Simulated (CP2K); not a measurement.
# MP2/cc-pVDZ run of CBrCl2F (bromodichlorofluoromethane)

Aim: the energy change on altering one bond length of CBrCl2F (bromodichlorofluoromethane) at MP2/cc-pVDZ, from 2 runs. 

The calculation is run with CP2K 2026.2.

6 further runs of the same task are left out: 6 that didn't finish.

## Step 1: The molecule

The species is CBrCl2F (5 atoms), meant as a singlet with charge 0. As SMILES, `FC(Cl)(Cl)Br`. The coordinates come from a PBE0-D4/def2-TZVP relaxation.

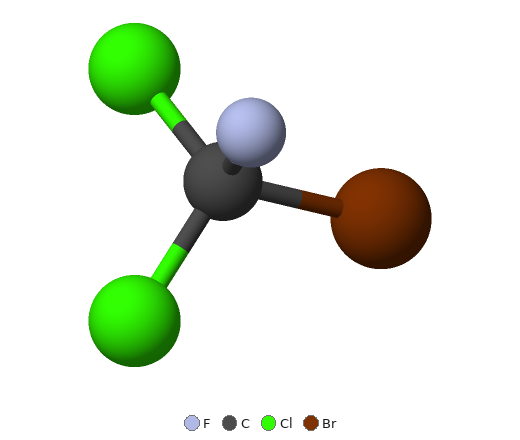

The structure, seen from a chosen angle (fluorine light blue, carbon dark grey, chlorine green, bromine brown).

## Step 2: A single-point energy at MP2/cc-pVDZ

calc.inp reads:

```
&GLOBAL
 PROJECT calc
 RUN_TYPE ENERGY
 PRINT_LEVEL MEDIUM
&END

&FORCE_EVAL
 METHOD QS
 &DFT
  BASIS_SET_FILE_NAME ./cc_pvdz.basis
  POTENTIAL_FILE_NAME POTENTIAL
  CHARGE 0
  MULTIPLICITY 1
  &QS
   METHOD GAPW
   EPS_DEFAULT 1.0E-10
  &END
  # plane-wave cutoff in Ry
  &MGRID
   CUTOFF 280
   REL_CUTOFF 50
   NGRIDS 4
  &END
  # no periodic images
  &POISSON
   PERIODIC NONE
   POISSON_SOLVER MULTIPOLE
  &END
  # SCF settings
  &SCF
   SCF_GUESS ATOMIC
   EPS_SCF 1.0E-07
   MAX_SCF 80
   ADDED_MOS 5
   &DIAGONALIZATION
    ALGORITHM STANDARD
   &END
   &MIXING
    METHOD DIRECT_P_MIXING
    ALPHA 0.4
   &END
  &END
  # functional
  &XC
   &XC_FUNCTIONAL NONE
   &END
   # exact exchange
   &HF
    FRACTION 1
    &SCREENING
     EPS_SCHWARZ 1.0E-10
     SCREEN_ON_INITIAL_P F
    &END
    &INTERACTION_POTENTIAL
     POTENTIAL_TYPE COULOMB
    &END
    &MEMORY
     MAX_MEMORY 1050
    &END
   &END
   &WF_CORRELATION
    &MP2
     METHOD DIRECT_CANONICAL
    &END
    MEMORY 900
   &END
  &END
  # extra output
  &PRINT
   &MOMENTS
    PERIODIC F
    REFERENCE COM
    MAX_MOMENT 1
   &END
   &MO ON
    ENERGIES T
    OCCUPATION_NUMBERS T
    NDIGITS 6
    &EACH
     QS_SCF 0
    &END
    ADD_LAST NUMERIC
   &END
   &LOWDIN ON
   &END
   &HIRSHFELD OFF
   &END
  &END
 &END
 # structure
 &SUBSYS
  &CELL
   ABC [angstrom] 9.8 9.9 9
   PERIODIC NONE
  &END
  &COORD
   F     -0.145400     0.066000     1.392100
   C     -0.007200    -0.045400     0.072100
   Cl     1.255600    -1.218600    -0.263900
   Cl    -1.537300    -0.570800    -0.611000
   Br     0.484000     1.695200    -0.630600
  &END
  &TOPOLOGY
   &CENTER_COORDINATES
   &END
  &END
  &KIND F
   BASIS_SET cc-pVDZ
   POTENTIAL ALL
   LEBEDEV_GRID 194
   RADIAL_GRID 100
  &END
  &KIND C
   BASIS_SET cc-pVDZ
   POTENTIAL ALL
   LEBEDEV_GRID 194
   RADIAL_GRID 100
  &END
  &KIND Cl
   BASIS_SET cc-pVDZ
   POTENTIAL ALL
   LEBEDEV_GRID 194
   RADIAL_GRID 100
  &END
  &KIND Br
   BASIS_SET cc-pVDZ
   POTENTIAL ALL
   LEBEDEV_GRID 194
   RADIAL_GRID 100
  &END
 &END
&END
```

On the command line:

```bash
$ OMP_NUM_THREADS=1 cp2k.psmp -i calc.inp -o calc.out
```

The program printed:

```text
CP2K| version string:                                       CP2K version 2026.2
[...]
 GLOBAL| Method name                                                        CP2K
[...]
 GLOBAL| Run type                                                         ENERGY
[...]
 DFT| Spin restricted Kohn-Sham (RKS) calculation                            RKS
 DFT| Multiplicity                                                             1
[...]
 DFT| Charge                                                                   0
[...]
 QS| Method:                                                                GAPW
[...]
 QS| Density cutoff [a.u.]:                                                140.0
[...]
 QS| Relative density cutoff [a.u.]:                                        25.0
[...]
                             - Atoms:                                          5
[...]
                             - Spherical basis functions:                     91
[...]
 Number of electrons:                                                         84
[...]
     1 P_Mix/Diag. 0.40E+00   38.7     0.84156571     -3629.5601871486 -3.63E+03
[...]
    18 DIIS/Diag.  0.58E-07    0.3     0.00000008     -3628.6636675204  4.55E-12
  *** SCF run converged in    18 steps ***
[...]
  Overlap energy of the core charge distribution:               0.00000016769080
  Self energy of the core charge distribution:              -1222.49322894326929
  Core Hamiltonian energy:                                  -2618.89902562812722
  Hartree energy:                                             164.80160869060231
  Exchange-correlation energy:                                  0.00000000000000
  Hartree-Fock Exchange energy:                              -160.00598551672422
[...]
                     Mulliken Population Analysis
 #  Atom  Element  Kind  Atomic population                           Net charge
       1     F        1          9.216798                             -0.216798
       2     C        2          5.855833                              0.144167
       3     Cl       3         16.991636                              0.008364
       4     Cl       3         16.990413                              0.009587
       5     Br       4         34.945320                              0.054680
 # Total charge                             84.000000                 -0.000000
[...]
  Dipole moment [Debye]
    X=  0.7751123E-01 Y=  0.8673821E-01 Z= -0.5463398E+00  Total=      0.5585863
[...]
 ENERGY| Total FORCE_EVAL ( QS ) energy [hartree]          -3629.415749830422101
[...]
```

Run time: 89 s. Hardware: 1 thread of Arm Neoverse V1, shared host; peak memory 0.61 GiB.

## Step 3: The distorted shape, same level

molecule.xyz reads:

```xyz
5

F     -0.538351    -1.326449     1.954247
C     -0.400151    -1.437849     0.634247
Cl     0.862649    -2.611049     0.298247
Cl    -1.930251    -1.963249    -0.048853
Br     0.484000     1.695200    -0.630600
```

qs.inp reads:

```
&GLOBAL
  PROJECT qs
  RUN_TYPE ENERGY
  PRINT_LEVEL MEDIUM
&END

&FORCE_EVAL
  METHOD Quickstep
  &DFT
    BASIS_SET_FILE_NAME ./cc_pvdz.basis
    POTENTIAL_FILE_NAME POTENTIAL
    &QS
      METHOD GAPW
      EPS_DEFAULT 1.0E-10
    &END
    &MGRID
      CUTOFF 280
      REL_CUTOFF 50
      NGRIDS 4
    &END
    &POISSON
      PERIODIC NONE
      POISSON_SOLVER MULTIPOLE
    &END
    &SCF
      SCF_GUESS ATOMIC
      EPS_SCF 1.0E-07
      MAX_SCF 100
      ADDED_MOS 5
      &DIAGONALIZATION
        ALGORITHM STANDARD
      &END
      &MIXING
        METHOD DIRECT_P_MIXING
        ALPHA 0.4
      &END
    &END
    &XC
      &XC_FUNCTIONAL NONE
      &END
      &HF
        FRACTION 1
        &SCREENING
          EPS_SCHWARZ 1.0E-10
        &END
        &MEMORY
          MAX_MEMORY 1050
        &END
      &END
      &WF_CORRELATION
        &MP2
          METHOD DIRECT_CANONICAL
        &END
        MEMORY 900
      &END
    &END
    &PRINT
      &MOMENTS
        PERIODIC F
        REFERENCE COM
        MAX_MOMENT 1
      &END
      &MO ON
        ENERGIES T
        OCCUPATION_NUMBERS T
        NDIGITS 6
        &EACH
          QS_SCF 0
        &END
        ADD_LAST NUMERIC
      &END
      &LOWDIN ON
      &END
      &HIRSHFELD OFF
      &END
    &END
  &END
  &SUBSYS
    &CELL
      ABC 9.8 11.3 9.6
      PERIODIC NONE
    &END
    &TOPOLOGY
      COORD_FILE_NAME molecule.xyz
      COORD_FILE_FORMAT XYZ
      &CENTER_COORDINATES
      &END
    &END
    &KIND F
      BASIS_SET cc-pVDZ
      POTENTIAL ALL
      LEBEDEV_GRID 194
      RADIAL_GRID 100
    &END
    &KIND C
      BASIS_SET cc-pVDZ
      POTENTIAL ALL
      LEBEDEV_GRID 194
      RADIAL_GRID 100
    &END
    &KIND Cl
      BASIS_SET cc-pVDZ
      POTENTIAL ALL
      LEBEDEV_GRID 194
      RADIAL_GRID 100
    &END
    &KIND Br
      BASIS_SET cc-pVDZ
      POTENTIAL ALL
      LEBEDEV_GRID 194
      RADIAL_GRID 100
    &END
  &END
&END
```

On the command line:

```bash
$ OMP_NUM_THREADS=1 cp2k.psmp -i qs.inp -o qs.out
```

The program printed:

```text
CP2K| version string:                                       CP2K version 2026.2
[...]
 GLOBAL| Method name                                                        CP2K
[...]
 GLOBAL| Run type                                                         ENERGY
[...]
 DFT| Spin restricted Kohn-Sham (RKS) calculation                            RKS
 DFT| Multiplicity                                                             1
[...]
 DFT| Charge                                                                   0
[...]
 QS| Method:                                                                GAPW
[...]
 QS| Density cutoff [a.u.]:                                                140.0
[...]
 QS| Relative density cutoff [a.u.]:                                        25.0
[...]
                             - Atoms:                                          5
[...]
                             - Spherical basis functions:                     91
[...]
 Number of electrons:                                                         84
[...]
     1 P_Mix/Diag. 0.40E+00   33.5     0.78023279     -3629.0045643057 -3.63E+03
[...]
    40 DIIS/Diag.  0.11E-06    0.4     0.00000010     -3628.5082021821  0.00E+00
  *** SCF run converged in    40 steps ***
[...]
  Overlap energy of the core charge distribution:               0.00000006418106
  Self energy of the core charge distribution:              -1222.49322894326929
  Core Hamiltonian energy:                                  -2619.30460956871866
  Hartree energy:                                             165.31782308312478
  Exchange-correlation energy:                                  0.00000000000000
  Hartree-Fock Exchange energy:                              -159.72031584766196
[...]
                     Mulliken Population Analysis
 #  Atom  Element  Kind  Atomic population                           Net charge
       1     F        1          9.160463                             -0.160463
       2     C        2          5.692559                              0.307441
       3     Cl       3         16.897625                              0.102375
       4     Cl       3         16.897048                              0.102952
       5     Br       4         35.352305                             -0.352305
 # Total charge                             84.000000                  0.000000
[...]
  Dipole moment [Debye]
    X= -0.1503085E+01 Y= -0.5763023E+01 Z=  0.1243436E+01  Total=      6.0842278
[...]
 ENERGY| Total FORCE_EVAL ( QS ) energy [hartree]          -3629.300521041262527
[...]
```

It took 84 s on 1 thread of Arm Neoverse V1, shared host; peak memory 0.68 GiB.

## Step 4: Summary of results

Level: MP2/cc-pVDZ.

| quantity | value |
| --- | --- |
| first shape: total energy | -3629.41575 Eh |
| first shape: dipole moment (of the density that the program reports) | 0.56 D |
| first shape: HOMO energy (Hartree–Fock orbitals) | -11.78 eV |
| first shape: LUMO energy (Hartree–Fock orbitals) | 2.45 eV |
| first shape: HOMO–LUMO gap (Hartree–Fock orbitals) | 14.22 eV |
| first shape: correlation energy | -752.1 mEh |
| distorted shape: total energy | -3629.30052 Eh |
| distorted shape: dipole moment (of the density that the program reports) | 6.08 D |
| distorted shape: HOMO energy (Hartree–Fock orbitals) | -9.20 eV |
| distorted shape: LUMO energy (Hartree–Fock orbitals) | -3.32 eV |
| distorted shape: HOMO–LUMO gap (Hartree–Fock orbitals) | 5.88 eV |
| distorted shape: correlation energy | -792.3 mEh |
| energy change with the C2–Br5 bond stretched from 1.940 to 3.493 Å | 3.136 eV |

**Reading.** One bond (distorted shape) is far stretched, which a spin-restricted single reference describes badly; perturbation theory on it can break down and give far too much correlation. With the C2–Br5 bond stretched from 1.940 to 3.493 Å the energy rises by 3.14 eV (72 kcal/mol). The first shape isn't relaxed at this level, so the change isn't measured from a minimum. A restricted reference can't describe the breaking bond well at this length.
